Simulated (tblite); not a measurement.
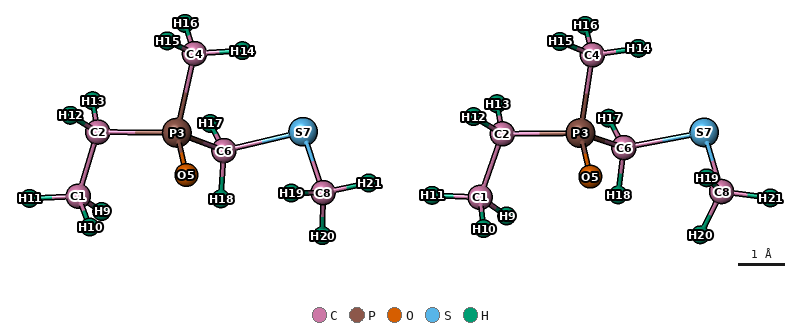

Two geometries of C5H13OPS, drawn at one scale. One is the start of a relaxation, the other its converged end. Style: ball-and-stick. Shown at a tilt.

All numbers below come from GFN2-xTB geometry optimisation, gas phase in tblite 0.8.0. 

Which geometry has the lower energy?

Answer. The left one is the relaxed one. The atom that moves furthest after the best rigid fit is H20 (0.55 Å). By element the largest moves are H 0.55 Å, C 0.11 Å, O 0.09 Å, P 0.09 Å, S 0.08 Å. Some distances before and after: P3–C6 1.779 → 1.850 Å, C2–P3 1.809 → 1.844 Å, P3–O5 1.502 → 1.469 Å, P3–C4 1.801 → 1.828 Å. Among the angles between lasting bonds that change: C1–C2–P3 112.9° → 109.7°, P3–C2–H12 108.4° → 105.6°, C4–P3–C6 107.5° → 104.9°. Groups turn about S7–C8 by about 25°. The energy falls by 4.56 kcal/mol in 82 geometry steps.

Time and hardware: the GFN2-xTB geometry optimisation behind this (21 atoms in its input) needed 0.52 s of wall time on one thread of Arm Neoverse V2, with a peak memory of 0.18 GiB. The host was shared with other jobs.
